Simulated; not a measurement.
# Counting the atoms in a cell of YN

YN (space group P4mm, No. 99), a = 2.966 Å and c = 2.957 Å. The picture shows the structure after relaxing cell and atoms with LDA.

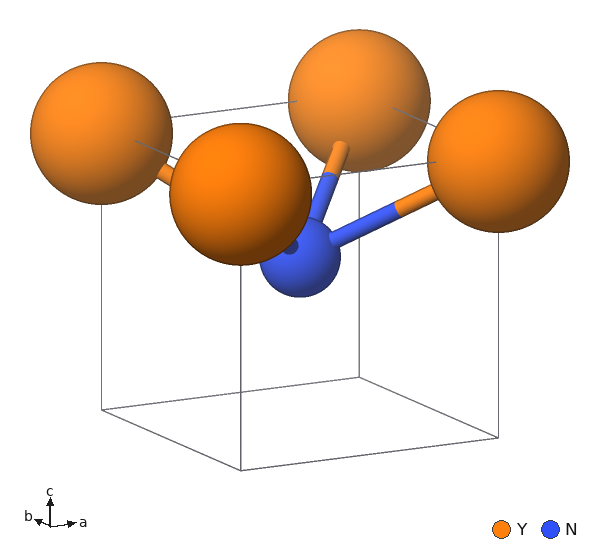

The picture shows more atoms than one cell owns: a corner is shared by eight cells, an edge by four and a face by two. That gives:

| element | place | drawn | share of each | atoms |
| --- | --- | --- | --- | --- |
| Y | on an edge | 4 | 1/4 | 1 |
| N | inside | 1 | 1 | 1 |

So the cell holds 1 Y and 1 N, which is one formula unit of YN.

Its volume is 26.02 Å³ and the atoms in it weigh 102.91 u, so the density is 102.91 × 1.6605 / 26.02 = 6.57 g/cm³.

This arrangement was built for the calculation; it isn't taken from a measured crystal.

Cost of the run (cell relaxation, LDA, YN, 2 atoms, k-mesh 12×12×12, cutoff 420 eV): 13 s of wall time on 4 threads of Intel Xeon Platinum 8259CL at 2.50GHz (Skylake/Cascade Lake), shared host.
